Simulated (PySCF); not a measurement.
BH2(NCS) (CH$_{2}$BNS).

Level of theory: PBE0/6-31+G* (PySCF), at a geometry from GFN2-xTB. No frequency check shows the geometry to be a minimum. GFN2-xTB bond lengths at metals and heavier atoms can be off by up to 0.1 Å and shapes distorted, which carries into these values.

Coordinates in Å:

```
B1      -2.4988    0.0005   -0.0140
H2      -3.0524   -1.0311   -0.0259
H3      -3.0529    1.0298   -0.0258
N4      -1.1194    0.0008    0.0208
C5       0.0722   -0.0022    0.0140
S6       1.6251    0.0004   -0.0067
```

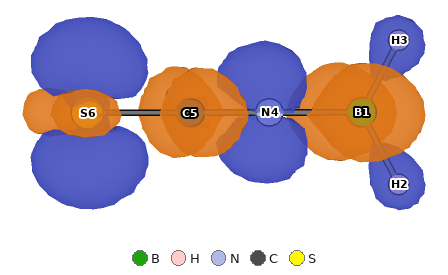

Unrelaxed difference density of S₁ less the ground state (TDA singlet states), ±0.04 e/Å³; orange: gain, blue: loss.

**How does the charge move on excitation?**

0.80 e is displaced in all, of which about 0.4 e passes between atoms: S6 (0.29 e) and N4 (0.12 e) lose electrons and B1 (0.29 e) and C5 (0.15 e) gain them. The state: 3.48 eV (356 nm), f = 0.000 (dark); the leading pair carries 100 %; hole on S6 (53 %), N4 (23 %) and C5 (8 %), electron on B1 (35 %), S6 (24 %) and C5 (23 %); their centroids lie 1.0 Å apart.

Timing: the PySCF run behind this (6 atoms in its input) took 35 s on one thread of Intel Xeon Platinum 8488C (Sapphire Rapids). The host was shared, so the time is rough.
